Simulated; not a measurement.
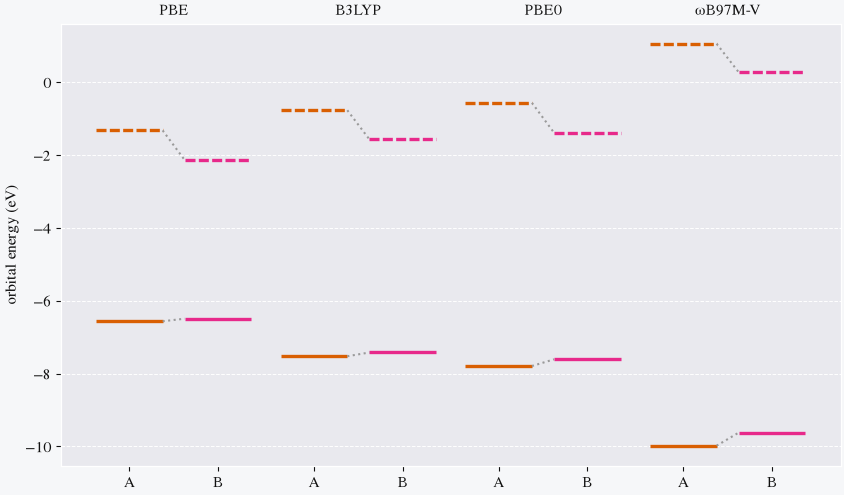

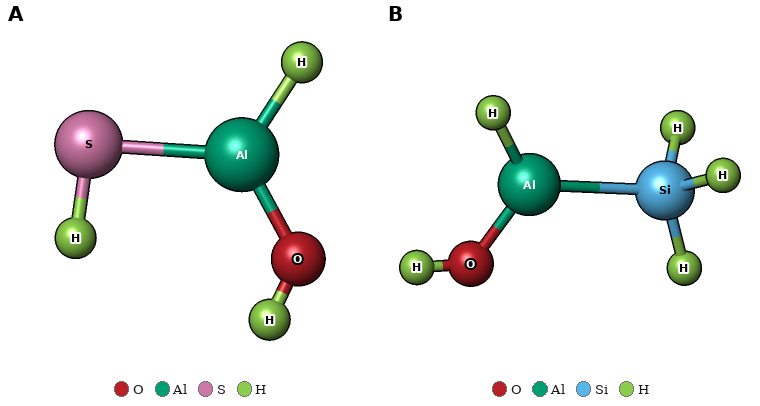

One change: A, AlH₃SO (SMILES [OH][AlH][SH]), becomes B, AlSiH₅O (SMILES [OH][AlH][SiH3]). SH on Al is replaced by SiH₃. HOMO (solid) and LUMO (dashed) computed in def2-TZVPP at PBE0-D4/def2-TZVP geometries, both minima by their frequencies, gas phase. Empty levels above zero depend strongly on the basis.

> What does the change do to HOMO and LUMO?

PBE: the HOMO rises by 0.07 eV, the LUMO falls by 0.82 eV, and the separation goes from 5.24 to 4.35 eV. B3LYP: the HOMO rises by 0.10 eV, the LUMO falls by 0.80 eV, and the separation goes from 6.75 to 5.85 eV. PBE0: the HOMO rises by 0.18 eV, the LUMO falls by 0.82 eV, and the separation goes from 7.22 to 6.22 eV. ωB97M-V: the HOMO rises by 0.36 eV, the LUMO falls by 0.79 eV, and the separation goes from 11.04 to 9.89 eV.

> Do the functionals agree on the effect?

They agree on the direction for both levels; the HOMO shift lies between 0.07 and 0.36 eV and the LUMO shift between −0.82 and −0.79 eV, while the separations themselves differ by up to 5.8 eV between functionals.
